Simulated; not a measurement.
# Li2AgPd: geometry relaxation (part 1 of 2)

System: Li2AgPd (P-3m1, 4 atoms in the cell).
Method: DFT PBE, scalar-relativistic, plane waves, PAW, no spin polarisation.

The structure was made by a generator, so it may or may not be a known phase.

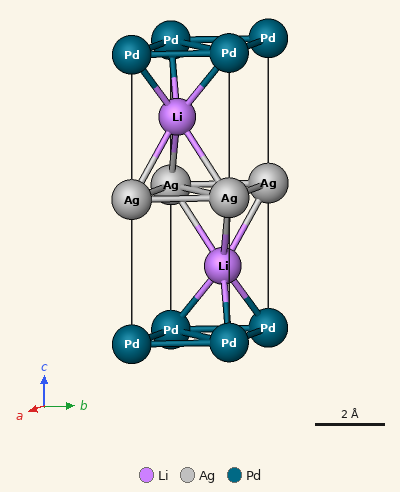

*The starting structure (ball-and-stick view of the cell of the calculation, seen slightly off an axis).*

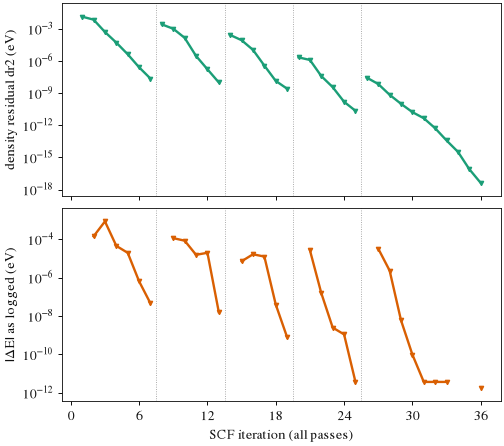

*Convergence of the self-consistent field: density residual dr2 and size of the energy change against the SCF iteration. The dotted lines part the SCF passes of the relaxation: geometry steps, rejected trials and re-solves on a re-selected basis.*

The 5 passes take 6 to 11 iterations each, 36 in all.

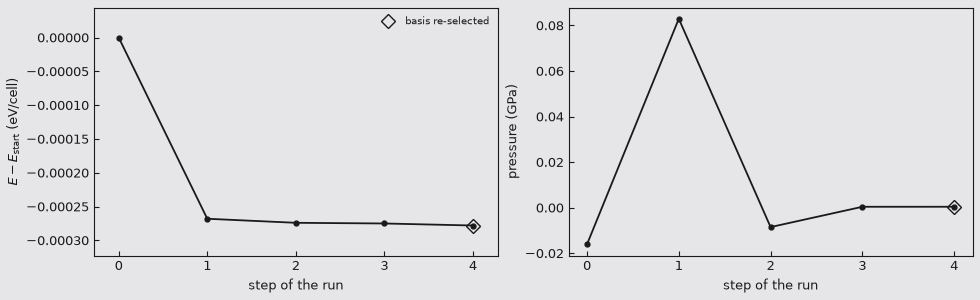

*Progress of the relaxation, step by step (the first geometry is step 0 here and step 1 in the log).*

No atom moves by more than 0.005 Å relative to the cell. Among the contacts that change: Li1–Pd4 2.600 → 2.606 Å, Li1–Li1 2.872 → 2.867 Å, Ag3–Ag3 2.872 → 2.867 Å, Pd4–Pd4 2.872 → 2.867 Å. The space group stays P-3m1 (No. 164). Over 3 geometry steps the energy falls by 0.3 meV per cell of the calculation. The largest force component goes from 0.015 to 0.00018 eV/Å. Pressure: −0.02 GPa at the start and 0.00 GPa at the end. A last SCF at the same geometry on a re-selected plane-wave basis shifts the energy by next to nothing (0.0 meV per cell of the calculation). (Atoms are counted from 1 in the order of the input.)

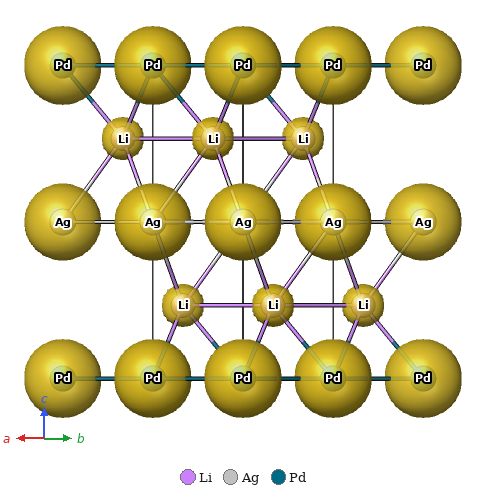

*Isosurface of the valence pseudo-density at 0.5 e/Å³ (yellow), seen along [110]. Sticks mark near contacts. The outline is the cell set on symmetry axes.*

At this value the density breaks into separate islands; it holds about 80 % of the electrons treated as valence (semicore included). It is pinched off along the Li–Pd (2.61 Å), Li–Ag (2.83 Å), Li–Li (2.87 Å) and Ag–Ag (2.87 Å) contacts. On the grid the lowest density along these lines, outside the cores, is 0.12 e/Å³ (Li–Pd, 2.61 Å), 0.08 e/Å³ (Li–Ag, 2.83 Å), 0.06 e/Å³ (Li–Li, 2.87 Å) and 0.23 e/Å³ (Ag–Ag, 2.87 Å). The fields are those of the smooth PAW valence density.

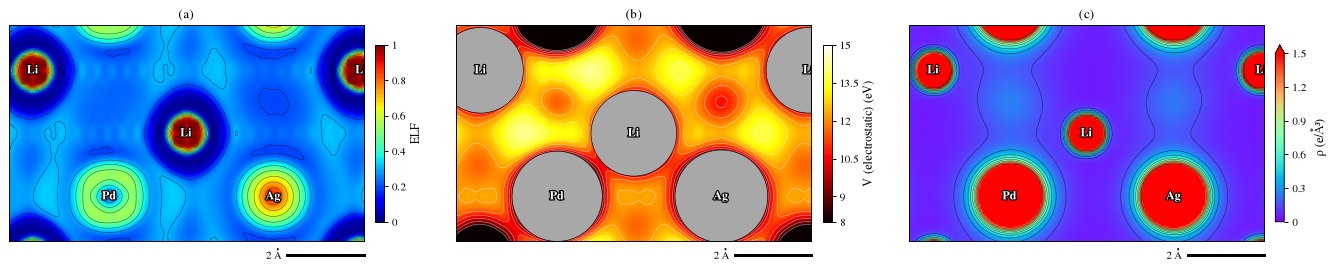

*(a) ELF; (b) electrostatic potential energy of an electron; (c) valence charge density (pseudo) on the (110) plane of the conventional cell. Grey discs, where drawn, cover atomic cores.*

Li–Pd (2.61 Å): ρ at the midpoint is about 0.23 e/Å³; the ELF is about 0.25 at the midpoint (no shared electron pair). Li–Ag (2.83 Å): ρ at the midpoint is about 0.15 e/Å³; the ELF is about 0.25 at the midpoint (no shared electron pair). Away from the nuclei the density in this plane falls to 0.05 e/Å³ at its lowest. The strong features right at Li, Ag and Pd lie inside the PAW spheres (semicore, d or f shells) and say nothing about bonding. Outside the cores the potential energy rises away from the atoms and is highest about 1.9 Å from the nearest atoms; outside the discs it spans about 6 eV, and its zero is arbitrary.

The input that produced these results follows, with the program's output.

## Input file
```yaml
crystal:
  lattice:
    - [2.8717401824, 0.0, 0.0]
    - [-1.4358700912, 2.486999951, 0.0]
    - [0.0, 0.0, 8.5976201686]
  atoms:
    - { symbol: Li, position: [0.3333333333, 0.6666666667, 0.2330077749] }
    - { symbol: Li, position: [0.6666666667, 0.3333333333, 0.7669922251] }
    - { symbol: Ag, position: [0.0, 0.0, 0.5] }
    - { symbol: Pd, position: [0.0, 0.0, 0.0] }
basis:
  ecutwfc: 420
kpoints:
  mp_grid: { grid: [18, 18, 6] }
hamiltonian:
  xc: pbe
scf:
  occupations: { method: fermi_dirac, width: 0.15 }
output:
  forces: true
  stress: true
  eigenvalues: true
  write_density: true
  write_potential: true
  elf: true
  volumetric_format: npy
relax:
  adjacent_minimum: "off"
  f_tol: 0.001
  max_steps: 60
  cell: { stress_tol: 0.01 }
```

Command:
```bash
dft run input.yaml --threads 1 --pin off --max-ram 2560MiB --backend cpu --events-out ev --progress --plain --runs-dir out
```

## The program's output
```
Engine: dft, x86_64-unknown-linux-gnu
Pseudopotentials: kind: paw
Pseudopotential: Li, paw, valence charge 3, recommended cutoff 420 eV (normal), Li.paw
Pseudopotential: Ag, paw, valence charge 19, recommended cutoff 420 eV (normal), Ag.paw
Pseudopotential: Pd, paw, valence charge 18, recommended cutoff 420 eV (normal), Pd.paw
Functional definition: PBE
  parameter kappa = 0.804
  parameter beta = 0.06672455060314922
  exchange = pbe_x(kappa = kappa, mu = beta*pi^2/3)
  correlation = pbe_c(beta = beta)
Crystal: 4 atoms, lattice volume = 61.404 Å³
Basis set: ecut = 420 eV, 1205 PW (Γ), exchange–correlation on 40×40×120 points (8 copies of the dense FFT grid, shifted against one another)
Bands: 26, of which v1, the nominal top of the filled ones, is band 22 counted from 1 (21 counted from 0)
Symmetry: 12 space group operations
Space group: P-3m1 (ITA 164), of the structure as read, at distance tolerance 3.9e-5 Å
k-points: 202 of 1944
Non-local potential: Li, projectors of the file, l = 0: 3, l = 1: 2, l = 2: 1
Non-local potential: Ag, projectors of the file, l = 0: 3, l = 1: 2, l = 2: 2, l = 3: 1
Non-local potential: Pd, projectors of the file, l = 0: 2, l = 1: 2, l = 2: 2, l = 3: 1
PAW form: soft (Blöchl's): semilocal exchange-correlation on the pseudo side does not see the compensation charge
PAW one-centre angular grid: Li, 110 points (default); XC on 64 Gauss nodes
PAW one-centre angular grid: Ag, 590 points (default); XC on 64 Gauss nodes
PAW one-centre angular grid: Pd, 590 points (default); XC on 64 Gauss nodes
Initial density: superposition of atomic densities (neutral atoms: chi_scale 0, normalization atom), corrected by the library's trained network
Initial wavefunctions: pseudopotential atomic-orbital guess
Functional: x = pbe(κ = 0.804, μ = 0.2195149727645171), c = pbe(β = 0.06672455060314922)
SCF iter   1: F=—  HF=-14974.034289 eV  |F-HF|=—  |Δ(HF+E_count)|=         —  Δρ=2.38e-3  dr2=1.34e-2  ethr=1.77e-3  ⟨swp⟩=4.9  Hψ=19703  notcnv=0
preconditioner: auto → Kerker (q_TF=auto, 2.571 Å⁻¹)  [metal: Δε(μ)=0.021 eV  Ē_g=7.532 eV  σ=0.150 eV  W_gap=0.03  n_scr=12 (ndim 8)  ℏωp=22.7 eV  f_vac=0.000  D(μ)=1.33/eV (n_scr^D=4)]
SCF iter   2: F=—  HF=-14974.034429 eV  |F-HF|=—  |Δ(HF+E_count)|=   1.40e-4  Δρ=1.39e-3  dr2=7.10e-3  ethr=3.12e-5  ⟨swp⟩=1.7  Hψ=7234  notcnv=0
SCF iter   3: F=—  HF=-14974.033589 eV  |F-HF|=—  |Δ(HF+E_count)|=   8.40e-4  Δρ=4.45e-4  dr2=4.99e-4  ethr=1.65e-5  ⟨swp⟩=1.0  Hψ=5261  notcnv=0
SCF iter   4: F=—  HF=-14974.033545 eV  |F-HF|=—  |Δ(HF+E_count)|=   4.46e-5  Δρ=1.76e-4  dr2=5.06e-5  ethr=1.16e-6  ⟨swp⟩=1.2  Hψ=5308  notcnv=0
SCF iter   5: F=—  HF=-14974.033564 eV  |F-HF|=—  |Δ(HF+E_count)|=   1.94e-5  Δρ=6.10e-5  dr2=4.15e-6  ethr=1.18e-7  ⟨swp⟩=1.2  Hψ=5721  notcnv=0
SCF iter   6: F=—  HF=-14974.033564 eV  |F-HF|=—  |Δ(HF+E_count)|=   6.34e-7  Δρ=1.64e-5  dr2=2.52e-7  ethr=9.66e-9  ⟨swp⟩=1.2  Hψ=5286  notcnv=0
SCF iter   7: F=-14974.033563 eV  HF=-14974.033563 eV  |F-HF|=6.17e-9  |Δ(HF+E_count)|=   4.48e-8  Δρ=5.47e-6  dr2=2.23e-8  ethr=2.33e-10  ⟨swp⟩=7.7  Hψ=29592  notcnv=0
SCF 1 converged in 7 iterations: F = -14974.033563 eV  dr2 = 2.23e-8
  greatest PAW one-centre occupation: 1.000 electrons in one spin orbital (limit 2), on the Ag atom at site 2 (counted from 0), in its partial waves of l = 0
relax step   1: F+E_penalty+E_count = -14974.03356346 eV  Δ(F+E_penalty+E_count) = +0.000e0 eV  max|allowed force component| = 1.538e-2 eV/Å  Δτ_max = 0.0000 Å  P = -0.016 GPa  Ω = 61.404 Å³  (7 SCF iters, dr2 threshold 1.00e-7 eV, accepted)
Crystal: 4 atoms, lattice volume = 61.324 Å³
Initial density: handed on by an earlier stage of this run
Initial wavefunctions: those handed on with the density
iter 1 solved again at ethr=6.32e-6 eV; its pass at ethr=3.10e-3 eV (dr2=2.72e-3 eV) is discarded
SCF iter   1: F=—  HF=-14974.034023 eV  |F-HF|=—  |Δ(HF+E_count)|=         —  Δρ=9.58e-4  dr2=2.55e-3  ethr=6.32e-6  ⟨swp⟩=2.4  Hψ=22957  notcnv=0
preconditioner: auto → Kerker (q_TF=auto, 2.572 Å⁻¹)  [metal: Δε(μ)=0.020 eV  Ē_g=7.520 eV  σ=0.150 eV  W_gap=0.03  n_scr=12 (ndim 8)  ℏωp=22.7 eV  f_vac=0.000  D(μ)=1.33/eV (n_scr^D=4)]
SCF iter   2: F=—  HF=-14974.033910 eV  |F-HF|=—  |Δ(HF+E_count)|=   1.13e-4  Δρ=4.45e-4  dr2=1.00e-3  ethr=5.93e-6  ⟨swp⟩=1.0  Hψ=5252  notcnv=0
SCF iter   3: F=—  HF=-14974.033827 eV  |F-HF|=—  |Δ(HF+E_count)|=   8.34e-5  Δρ=1.42e-4  dr2=1.42e-4  ethr=2.33e-6  ⟨swp⟩=1.0  Hψ=5252  notcnv=0
SCF iter   4: F=—  HF=-14974.033812 eV  |F-HF|=—  |Δ(HF+E_count)|=   1.53e-5  Δρ=4.63e-5  dr2=2.90e-6  ethr=3.31e-7  ⟨swp⟩=1.0  Hψ=5252  notcnv=0
SCF iter   5: F=—  HF=-14974.033831 eV  |F-HF|=—  |Δ(HF+E_count)|=   1.95e-5  Δρ=1.17e-5  dr2=1.66e-7  ethr=6.75e-9  ⟨swp⟩=2.0  Hψ=6547  notcnv=0
SCF iter   6: F=-14974.033831 eV  HF=-14974.033831 eV  |F-HF|=3.65e-9  |Δ(HF+E_count)|=   1.56e-8  Δρ=3.02e-6  dr2=9.71e-9  ethr=3.25e-10  ⟨swp⟩=7.2  Hψ=28047  notcnv=0
SCF 2 converged in 6 iterations: F = -14974.033831 eV  dr2 = 9.71e-9
relax step   2: F+E_penalty+E_count = -14974.03383111 eV  Δ(F+E_penalty+E_count) = -2.677e-4 eV  max|allowed force component| = 7.711e-4 eV/Å  Δτ_max = 0.0037 Å  P = +0.083 GPa  Ω = 61.324 Å³  energy of the carried Pulay correction = +1.756e-5 eV  (6 SCF iters, dr2 threshold 1.40e-7 eV, accepted)
Crystal: 4 atoms, lattice volume = 61.424 Å³
iter 1 solved again at ethr=5.54e-7 eV; its pass at ethr=3.10e-3 eV (dr2=2.38e-4 eV) is discarded
SCF iter   1: F=—  HF=-14974.033840 eV  |F-HF|=—  |Δ(HF+E_count)|=         —  Δρ=3.72e-4  dr2=2.62e-4  ethr=5.54e-7  ⟨swp⟩=2.3  Hψ=21797  notcnv=0
preconditioner: auto → Kerker (q_TF=auto, 2.571 Å⁻¹)  [metal: Δε(μ)=0.017 eV  Ē_g=7.518 eV  σ=0.150 eV  W_gap=0.03  n_scr=12 (ndim 8)  ℏωp=22.7 eV  f_vac=0.000  D(μ)=1.32/eV (n_scr^D=4)]
SCF iter   2: F=—  HF=-14974.033833 eV  |F-HF|=—  |Δ(HF+E_count)|=   7.04e-6  Δρ=1.71e-4  dr2=8.55e-5  ethr=5.54e-7  ⟨swp⟩=1.0  Hψ=5252  notcnv=0
SCF iter   3: F=—  HF=-14974.033849 eV  |F-HF|=—  |Δ(HF+E_count)|=   1.63e-5  Δρ=4.86e-5  dr2=1.07e-5  ethr=1.99e-7  ⟨swp⟩=1.0  Hψ=5252  notcnv=0
SCF iter   4: F=—  HF=-14974.033837 eV  |F-HF|=—  |Δ(HF+E_count)|=   1.24e-5  Δρ=1.54e-5  dr2=3.64e-7  ethr=2.49e-8  ⟨swp⟩=1.1  Hψ=5272  notcnv=0
iter 5 did not close the SCF: its close was put off for the readings that it lacked (scf_convergence_deferred on its scf_iter line)
SCF iter   5: F=-14974.033837 eV  HF=-14974.033837 eV  |F-HF|=5.34e-9  |Δ(HF+E_count)|=   3.92e-8  Δρ=4.34e-6  dr2=1.36e-8  ethr=8.46e-10  ⟨swp⟩=2.2  Hψ=6420  notcnv=0
SCF iter   6: F=-14974.033837 eV  HF=-14974.033837 eV  |F-HF|=1.80e-9  |Δ(HF+E_count)|=  7.71e-10  Δρ=1.72e-6  dr2=2.53e-9  ethr=3.16e-11  ⟨swp⟩=4.9  Hψ=28741  notcnv=0
SCF 3 converged in 6 iterations: F = -14974.033837 eV  dr2 = 2.53e-9
relax step   3: F+E_penalty+E_count = -14974.03383652 eV  Δ(F+E_penalty+E_count) = -5.410e-6 eV  max|allowed force component| = 1.040e-3 eV/Å  Δτ_max = 0.0002 Å  P = -0.009 GPa  Ω = 61.424 Å³  energy of the carried Pulay correction = -4.275e-6 eV  (6 SCF iters, dr2 threshold 2.90e-8 eV, accepted)
Crystal: 4 atoms, lattice volume = 61.418 Å³
iter 1 solved again at ethr=4.99e-9 eV; its pass at ethr=3.10e-3 eV (dr2=2.15e-6 eV) is discarded
```

The PBE cell relaxation behind this (4 atoms in its input) took 54 s on one thread of Intel Xeon Platinum 8488C (Sapphire Rapids), with a peak memory of 0.61 GiB. The host was shared, and the program was a development build.
